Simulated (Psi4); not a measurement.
# BHS: single-point calculation

- system: BHS (hydrogen boron sulfide)
- method: PBE/cc-pVTZ, RKS (Psi4 1.11)

The geometry comes from this level: GFN2-xTB.

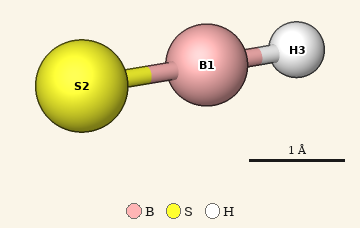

Figure 1. The input geometry (ball-and-stick view, seen at a tilt; atoms are numbered from 1 in the order of the input). Bond lengths as drawn: B–H 1.14 Å and B–S 1.59 Å.

The input (calc.dat)
```
memory 1600 MB

molecule geom {
  0 1
  B     -0.041030    -0.016100     0.142540
  S      0.395320     0.146510    -1.379660
  H     -0.354300    -0.130410     1.237110
  units angstrom
  symmetry c1
}

set basis cc-pVTZ
set puream true
set scf_type direct
set dft_radial_points 99
set dft_spherical_points 590
set ints_tolerance 0.0001
set maxiter 60

E, wfn = energy("pbe", return_wfn=True)
```

Launched with:
```bash
psi4 calc.dat calc.out -n 1
```

The program's output
```
Psi4 1.11 release

   => Loading Basis Set <=

    Name: CC-PVTZ
    Role: ORBITAL
    Keyword: BASIS

         ---------------------------------------------------------
                                   SCF
                              RKS Reference
                        1 Threads,   1525 MiB Core
         ---------------------------------------------------------

  ==> Geometry <==

    Molecular point group: c1
    Full point group: Cs

    Geometry (in Angstrom), charge = 0, multiplicity = 1:

       Center              X                  Y                   Z               Mass
    ------------   -----------------  -----------------  -----------------  -----------------
         B           -1.124634950058    -0.117494310280     0.000000000000    11.009305360000
         S            0.458591394148     0.047825130837    -0.000000000000    31.972071174400
         H           -2.262959379861    -0.233708966907     0.000000000000     1.007825032230

  Running in c1 symmetry.

  Rotational constants: A = 3101957.83570  B =      0.64614  C =      0.64614 [cm^-1]
  Rotational constants: A = 92994356417.63974  B =  19370.79458  C =  19370.79055 [MHz]
  Nuclear repulsion =   32.001458659151062

  Charge       = 0
  Multiplicity = 1
  Electrons    = 22
  Nalpha       = 11
  Nbeta        = 11

  ==> Algorithm <==

  SCF Algorithm Type is DIRECT.
  DIIS enabled.
  MOM disabled.
  Fractional occupation disabled.
  Guess Type is SAD.
  Energy threshold   = 1.00e-06
  Density threshold  = 1.00e-06
  Integral threshold = 1.00e-04

  ==> Primary Basis <==

  Basis Set: CC-PVTZ
    Blend: CC-PVTZ
    Number of shells: 28
    Number of basis functions: 78
    Number of Cartesian functions: 89
    Spherical Harmonics?: true
    Max angular momentum: 3

  ==> DFT Potential <==

   => LibXC <=

    Version 7.1.2

   => Composite Functional: PBE <=

    PBE GGA Exchange-Correlation Functional

    Deriv               =              1
    GGA                 =           TRUE
    Meta                =          FALSE

    Exchange Hybrid     =          FALSE
    MP2 Hybrid          =          FALSE

   => Exchange Functionals <=

    1.0000     XC_GGA_X_PBE

   => Correlation Functionals <=

    1.0000     XC_GGA_C_PBE

   => LibXC Density Thresholds  <==

    XC_GGA_C_PBE:  1.00E-12
    XC_GGA_X_PBE:  1.00E-15

   => Molecular Quadrature <=

    Radial Scheme          =       TREUTLER
    Pruning Scheme         =           NONE
    Nuclear Scheme         =       TREUTLER

    Blocking Scheme        =         OCTREE
    BS radius alpha        =              1
    Pruning alpha          =              1
    Radial Points          =             99
    Spherical Points       =            590
    Total Points           =         166560
    Total Blocks           =           1304
    Max Points             =            256
    Max Functions          =             78
    Weights Tolerance      =       1.00E-15

   => Loading Basis Set <=

    Name: (CC-PVTZ AUX)
    Role: JKFIT
    Keyword: DF_BASIS_SCF

  Starting with a DF guess...

  ==> Integral Setup <==

  DFHelper Memory: AOs need 0.012 GiB; user supplied 0.765 GiB.
  SCF_SUBTYPE=INCORE selected. In-core MEM_DF algorithm will be used.
  Using in-core AOs.

  ==> MemDFJK: Density-Fitted J/K Matrices <==

    J tasked:                   Yes
    K tasked:                    No
    wK tasked:                   No
    Memory [MiB]:               783
    Algorithm:                 Core
    Schwarz Cutoff:           1E-04
    Mask sparsity (%):       3.6489
    Fitting Condition:        1E-10

   => Auxiliary Basis Set <=

  Basis Set: (CC-PVTZ AUX)
    Blend: CC-PVTZ-JKFIT
    Number of shells: 72
    Number of basis functions: 230
    Number of Cartesian functions: 276
    Spherical Harmonics?: true
    Max angular momentum: 4

  Cached 100.0% of DFT collocation blocks in 0.352 [GiB].

  Minimum eigenvalue in the overlap matrix is 1.1157487867E-03.
  Reciprocal condition number of the overlap matrix is 2.3864162148E-04.
    Using symmetric orthogonalization.

  ==> Pre-Iterations <==

  SCF Guess: Superposition of Atomic Densities via on-the-fly atomic UHF (no occupation information).

   -------------------------
    Irrep   Nso     Nmo
   -------------------------
     A         78      78
   -------------------------
    Total      78      78
   -------------------------

  ==> Iterations <==

                           Total Energy        Delta E     RMS |[F,P]|

   @DF-RKS iter SAD:  -423.10998487697481   -4.23110e+02   0.00000e+00
   @DF-RKS iter   1:  -423.28300585806124   -1.73021e-01   6.90421e-03 ADIIS/DIIS
   @DF-RKS iter   2:  -423.00583286225640    2.77173e-01   9.62487e-03 ADIIS/DIIS
   @DF-RKS iter   3:  -423.37956347870045   -3.73731e-01   4.43929e-03 ADIIS/DIIS
   @DF-RKS iter   4:  -423.45452504818013   -7.49616e-02   9.62339e-04 ADIIS/DIIS
   @DF-RKS iter   5:  -423.45787075565886   -3.34571e-03   2.55019e-04 ADIIS/DIIS
   @DF-RKS iter   6:  -423.45813761657115   -2.66861e-04   1.10206e-05 DIIS
   @DF-RKS iter   7:  -423.45813803476489   -4.18194e-07   3.20774e-06 DIIS
   @DF-RKS iter   8:  -423.45813807399094   -3.92261e-08   7.73660e-07 DIIS

  DF guess converged.

  ==> DirectJK: Integral-Direct J/K Matrices <==

    J tasked:                  Yes
    K tasked:                   No
    wK tasked:                  No
    Integrals threads:           1
    Screening Type:           CSAM
    Screening Cutoff:        1E-04
    Incremental Fock:           No

   @RKS iter   9:  -423.45815088421324   -4.23458e+02   4.10707e-04 ADIIS/DIIS
   @RKS iter  10:  -423.45821272872899   -6.18445e-05   7.56636e-06 DIIS
   @RKS iter  11:  -423.45821276390126   -3.51723e-08   7.79205e-07 DIIS
  Energy and wave function converged.

  ==> Post-Iterations <==

   Electrons on quadrature grid:
      Ntotal   =   21.9999999838 ; deviation = -1.617e-08

    Orbital Energies [Eh]
    ---------------------

    Doubly Occupied:

       1A    -88.081350     2A     -7.682724     3A     -6.559542
       4A     -5.701425     5A     -5.701425     6A     -5.701079
       7A     -0.667313     8A     -0.437502     9A     -0.343233
      10A     -0.272741    11A     -0.272741

    Virtual:

      12A     -0.075954    13A     -0.075953    14A      0.035421
      15A      0.112465    16A      0.127812    17A      0.153349
      18A      0.153350    19A      0.161242    20A      0.269661
      21A      0.269661    22A      0.295714    23A      0.295715
      24A      0.328199    25A      0.351227    26A      0.351230
      27A      0.432173    28A      0.468947    29A      0.468947
      30A      0.642764    31A      0.642766    32A      0.679984
      33A      0.863458    34A      0.928828    35A      1.082923
      36A      1.104915    37A      1.104936    38A      1.203435
      39A      1.203435    40A      1.356266    41A      1.383948
      42A      1.383951    43A      1.410665    44A      1.410665
      45A      1.502790    46A      1.502791    47A      1.510247
      48A      1.510247    49A      1.561736    50A      1.696033
      51A      1.696036    52A      1.734970    53A      1.734970
      54A      1.749384    55A      1.749385    56A      1.849995
      57A      1.882121    58A      1.882122    59A      2.077536
      60A      2.077537    61A      2.220610    62A      2.220624
      63A      2.302571    64A      2.478982    65A      2.598314
      66A      2.743802    67A      2.743817    68A      3.451292
      69A      3.461605    70A      3.461605    71A      3.991068
      72A      3.991073    73A      4.237412    74A      4.569115
      75A      4.569118    76A      4.673187    77A      4.764811
      78A      7.728454

    Final Occupation by Irrep:
              A
    DOCC [    11 ]
    NA   [    11 ]
    NB   [    11 ]

  @RKS Final Energy:  -423.45821276390126

   => Energetics <=

    Nuclear Repulsion Energy =             32.0014586591510621
    One-Electron Energy =                -646.9104754148127086
    Two-Electron Energy =                 221.3015247258388456
    DFT Exchange-Correlation Energy =     -29.8507207340784042
    Empirical Dispersion Energy =           0.0000000000000000
    VV10 Nonlocal Energy =                  0.0000000000000000
    Total Energy =                       -423.4582127639012583

Computation Completed

Properties will be evaluated at   0.000000,   0.000000,   0.000000 [a0]

Properties computed using the SCF density matrix

 Multipole Moments:

 ------------------------------------------------------------------------------------
     Multipole            Electronic (a.u.)      Nuclear  (a.u.)        Total (a.u.)
 ------------------------------------------------------------------------------------

 L = 1.  Multiply by 2.5417464519 to convert [e a0] to [Debye]
 Dipole X            :          0.5600148           -1.0368395           -0.4768247
 Dipole Y            :          0.0560953           -0.1057839           -0.0496886
 Dipole Z            :          0.0000000            0.0000000            0.0000000
 Magnitude           :                                                    0.4794067

 ------------------------------------------------------------------------------------

	total time  =          7 seconds =       0.12 minutes

    Psi4 run time: 0:00:06.93
```

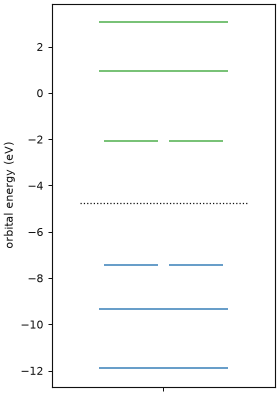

Figure 2. Orbital energies near the frontier; the dotted line parts filled from empty levels, and levels within 0.02 eV of each other stand side by side. Highest filled −7.42 eV, lowest empty −2.07 eV, 5.35 eV apart.

Key numbers

```tsv
quantity	value
outcome	converged
total energy	−423.458213 hartree
basis functions	78
HOMO	−7.42 eV
LUMO	−2.07 eV
dipole moment	1.22 D
hardware	1 thread of Intel Xeon (Granite Rapids), 16 GiB of memory available, shared host
wall time	8.4 s
peak memory	0.69 GiB
```

Notes

These settings are looser than, or depart from, a standard set-up, so the numbers are not reference values for this system.
